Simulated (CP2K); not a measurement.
# PM3 run of CH3BrFISi (SMILES F[SiH](I)CBr)

Aim: the vertical electron affinity of CH3BrFISi at PM3, from 2 runs. 

The calculation is run with CP2K 2026.2.

4 further runs of the same task are left out: 1 that didn't finish, 3 set aside as unsound or not needed.

## Step 1: The structure to begin with

The species is CH3BrFISi (8 atoms), meant as a singlet with charge 0. SMILES: `F[SiH](I)CBr`. The shape comes from a force field and isn't a relaxed structure. This is one conformer, not always the lowest.

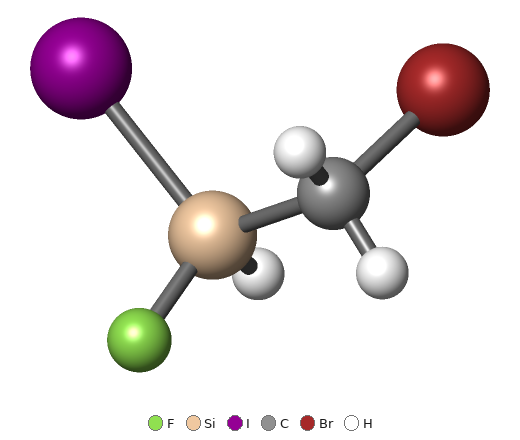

The structure, seen from a chosen angle (fluorine green, silicon light orange, iodine purple, carbon grey, bromine red, hydrogen white).

## Step 2: Energy and forces at PM3

mol.inp

```
&GLOBAL
  PROJECT_NAME mol
  RUN_TYPE ENERGY_FORCE
  PRINT_LEVEL MEDIUM
&END GLOBAL

&FORCE_EVAL
  METHOD Quickstep
  &DFT
    CHARGE 0
    MULTIPLICITY 1
    &QS
      METHOD PM3
      EPS_DEFAULT 1.0E-10
      &SE
        &COULOMB
          CUTOFF [angstrom] 50
          RC_RANGE [angstrom] 0
        &END COULOMB
        &EXCHANGE
          CUTOFF [angstrom] 50
          RC_RANGE [angstrom] 0
        &END EXCHANGE
      &END SE
    &END QS
    &POISSON
      PERIODIC NONE
      POISSON_SOLVER ANALYTIC
    &END POISSON
    &SCF
      SCF_GUESS ATOMIC
      EPS_SCF 1.0E-06
      MAX_SCF 80
      &DIAGONALIZATION
        ALGORITHM STANDARD
      &END DIAGONALIZATION
      &MIXING
        METHOD DIRECT_P_MIXING
        ALPHA 0.4
      &END MIXING
    &END SCF
    &PRINT
      &MOMENTS
        PERIODIC F
        REFERENCE COM
        MAX_MOMENT 1
      &END MOMENTS
      &MO ON
        ENERGIES T
        OCCUPATION_NUMBERS T
        NDIGITS 6
        &EACH
          QS_SCF 0
        &END EACH
        ADD_LAST NUMERIC
      &END MO
      &HIRSHFELD OFF
      &END HIRSHFELD
    &END PRINT
  &END DFT
  &SUBSYS
    &CELL
      ABC [angstrom] 19.4 20 18.7
      PERIODIC NONE
    &END CELL
    &COORD
      F     -1.595500    -0.844200     1.163200
      Si    -0.870100     0.143800     0.111000
      I     -0.892800     2.426400     1.011300
      C      0.914600    -0.477000    -0.083600
      Br     1.772700     0.414700    -1.552000
      H     -1.620900     0.152500    -1.170600
      H      0.887800    -1.546700    -0.339200
      H      1.496300    -0.326500     0.804200
    &END COORD
    &TOPOLOGY
      &CENTER_COORDINATES
      &END CENTER_COORDINATES
    &END TOPOLOGY
  &END SUBSYS
  &PRINT
    &FORCES ON
    &END FORCES
  &END PRINT
&END FORCE_EVAL
```

Command:

```console
$ OMP_NUM_THREADS=1 cp2k.psmp -i mol.inp > mol.out 2>&1
```

Standard output:

```text
CP2K| version string:                                       CP2K version 2026.2
[...]
 GLOBAL| Method name                                                        CP2K
[...]
 GLOBAL| Run type                                                   ENERGY_FORCE
[...]
                             - Atoms:                                          8
[...]
                             - Spherical basis functions:                     23
[...]
 Number of electrons:                                                         32
[...]
     1 P_Mix/Diag. 0.40E+00    0.0     0.71180447       -44.8489279072 -4.48E+01
[...]
    22 DIIS/Diag.  0.26E-06    0.0     0.00000020       -48.6046756945  9.12E-12
  *** SCF run converged in    22 steps ***
  Core-core repulsion energy [eV]:                           1874.40644295683819
  Core Hamiltonian energy [eV]:                             -2242.08232952139588
  Two-electron integral energy [eV]:                        -1909.84920196364442
  Electronic energy [eV]:                                   -3197.00693050321797
  Total energy [eV]:                                        -1322.60048754637978
  Atomic reference energy [eV]:                              1318.58526689254313
  Heat of formation [kcal/mol]:                               -92.59319527957514
[...]
 SE_DIPOLE| Moment [Debye]         -0.26202105       3.49652101       1.18909228
 SE_DIPOLE| Derivative [a.u.]       0.00000000       0.00000000       0.00000000
 ENERGY| Total FORCE_EVAL ( QS ) energy [hartree]            -48.604675694497026
 FORCES| Atomic forces [hartree/bohr]
 FORCES|   Atom     x               y               z               |f|
 FORCES|      1  9.64008228E-03  1.70629560E-02 -1.09424059E-02   2.24457546E-02
 FORCES|      2  2.25134920E-03 -3.06421959E-02  7.12818000E-03   3.15408258E-02
 FORCES|      3 -2.04575822E-03  5.04464775E-03  2.59011867E-03   6.02845853E-03
 FORCES|      4 -1.92782227E-02 -2.71343552E-04 -8.66337013E-03   2.11371114E-02
 FORCES|      5  3.54316816E-04  4.73666057E-03 -4.74506813E-03   6.71395303E-03
 FORCES|      6 -1.47639344E-03  5.70580498E-03 -2.56280940E-03   6.42681414E-03
 FORCES|      7  8.45153842E-05 -2.30872636E-03  3.14950079E-03   3.90598457E-03
 FORCES|      8  1.04701107E-02  6.72196508E-04  1.40458541E-02   1.75317165E-02
 FORCES| Sum    -2.49800181E-16  8.23993651E-16 -4.85722573E-16
 FORCES| Total atomic force                                       9.88580844E-16
[...]
```

Run time: 0.47 s. Hardware: 1 thread of Arm Neoverse N1, shared host; peak memory 0.14 GiB.

## Step 3: The doublet anion, same level

gas.inp

```
&GLOBAL
    PROJECT gas
    RUN_TYPE ENERGY_FORCE
    PRINT_LEVEL MEDIUM
&END GLOBAL

&FORCE_EVAL
    METHOD Quickstep
    &DFT
        CHARGE -1
        MULTIPLICITY 2
        UKS T
        &QS
            METHOD PM3
            EPS_DEFAULT 1.0E-10
            &SE
                &COULOMB
                    CUTOFF [angstrom] 50
                    RC_RANGE [angstrom] 0
                &END COULOMB
                &EXCHANGE
                    CUTOFF [angstrom] 50
                    RC_RANGE [angstrom] 0
                &END EXCHANGE
            &END SE
        &END QS
        &POISSON
            PERIODIC NONE
            POISSON_SOLVER ANALYTIC
        &END POISSON
        &SCF
            SCF_GUESS ATOMIC
            EPS_SCF 1.0E-06
            MAX_SCF 100
            &DIAGONALIZATION
                ALGORITHM STANDARD
            &END DIAGONALIZATION
            &MIXING
                METHOD DIRECT_P_MIXING
                ALPHA 0.4
            &END MIXING
        &END SCF
        &PRINT
            &MOMENTS
                PERIODIC F
                REFERENCE COM
                MAX_MOMENT 1
            &END MOMENTS
            &MO ON
                ENERGIES T
                OCCUPATION_NUMBERS T
                NDIGITS 6
                &EACH
                    QS_SCF 0
                &END EACH
                ADD_LAST NUMERIC
            &END MO
            &HIRSHFELD OFF
            &END HIRSHFELD
        &END PRINT
    &END DFT
    &SUBSYS
        &CELL
            ABC 19.4 20 18.7
            PERIODIC NONE
        &END CELL
        &COORD
            F     -1.595500    -0.844200     1.163200
            Si    -0.870100     0.143800     0.111000
            I     -0.892800     2.426400     1.011300
            C      0.914600    -0.477000    -0.083600
            Br     1.772700     0.414700    -1.552000
            H     -1.620900     0.152500    -1.170600
            H      0.887800    -1.546700    -0.339200
            H      1.496300    -0.326500     0.804200
        &END COORD
        &TOPOLOGY
            &CENTER_COORDINATES
            &END CENTER_COORDINATES
        &END TOPOLOGY
    &END SUBSYS
    &PRINT
        &FORCES ON
        &END FORCES
    &END PRINT
&END FORCE_EVAL
```

Command:

```console
$ OMP_NUM_THREADS=1 cp2k.psmp gas.inp > gas.out
```

Standard output:

```text
CP2K| version string:                                       CP2K version 2026.2
[...]
 GLOBAL| Method name                                                        CP2K
[...]
 GLOBAL| Run type                                                   ENERGY_FORCE
[...]
                             - Atoms:                                          8
[...]
                             - Spherical basis functions:                     23
[...]
 Number of electrons:                                                         17
[...]
     1 P_Mix/Diag. 0.40E+00    0.0     0.40080301       -45.1513152154 -4.52E+01
[...]
    32 DIIS/Diag.  0.25E-06    0.0     0.00000084       -48.7147864761 -2.86E-12
  *** SCF run converged in    32 steps ***
  Core-core repulsion energy [eV]:                           1874.40644295683819
  Core Hamiltonian energy [eV]:                             -2242.03548761600723
  Two-electron integral energy [eV]:                        -1915.93541926183457
  Electronic energy [eV]:                                   -3200.00319724692463
  Total energy [eV]:                                        -1325.59675429008621
  Atomic reference energy [eV]:                              1318.58526689254313
  Heat of formation [kcal/mol]:                              -161.68875331437332
[...]
 SE_DIPOLE| Moment [Debye]         -3.30449792      -0.79617812       1.06272373
 SE_DIPOLE| Derivative [a.u.]       0.00000000       0.00000000       0.00000000
 ENERGY| Total FORCE_EVAL ( QS ) energy [hartree]            -48.714786476055949
 FORCES| Atomic forces [hartree/bohr]
 FORCES|   Atom     x               y               z               |f|
 FORCES|      1  2.23098933E-05 -9.43565708E-03 -2.29421760E-03   9.71058992E-03
 FORCES|      2  8.32901695E-03  2.50554481E-02  1.11218715E-02   2.86503757E-02
 FORCES|      3 -1.99747140E-03  6.58148917E-03  2.50026207E-03   7.31827863E-03
 FORCES|      4 -2.37909086E-02 -2.18281819E-02 -9.74935700E-03   3.37272415E-02
 FORCES|      5  2.92323303E-03  6.35993710E-03 -7.88365363E-03   1.05425844E-02
 FORCES|      6 -8.03421960E-04 -8.54059846E-03 -8.00693230E-03   1.17344908E-02
 FORCES|      7  6.43134617E-03 -1.12640213E-03  1.58580736E-03   6.71906097E-03
 FORCES|      8  8.88589596E-03  2.93396512E-03  1.27262196E-02   1.57963275E-02
 FORCES| Sum     2.49800181E-16 -1.45716772E-16 -5.55111512E-17
 FORCES| Total atomic force                                       2.94474100E-16
[...]
```

Wall time 0.53 s (1 thread of Arm Neoverse N1, shared host); peak memory 0.14 GiB.

## Step 4: What came out

Level: PM3.

| quantity | value |
| --- | --- |
| singlet CH3BrFISi: total energy | -48.60468 Eh |
| singlet CH3BrFISi: dipole moment | 3.70 D |
| singlet CH3BrFISi: HOMO energy | -10.66 eV |
| singlet CH3BrFISi: heat of formation at this unrelaxed shape | -92.6 kcal/mol |
| singlet CH3BrFISi: largest force on an atom | 1.622 eV/Å |
| doublet anion: total energy | -48.71479 Eh |
| doublet anion: HOMO energy (highest over α and β) | -2.73 eV |
| doublet anion: heat of formation at this unrelaxed shape | -161.7 kcal/mol |
| doublet anion: largest force on an atom | 1.734 eV/Å |
| vertical electron affinity (to the doublet anion) | 2.996 eV |

At fixed nuclei the extra electron is bound by 3.00 eV (69 kcal/mol). The largest force (singlet CH3BrFISi) is 1.62 eV/Å: the shape isn't a stationary point for this species at this level. A minimal valence basis can't be trusted even for the sign of an electron affinity.
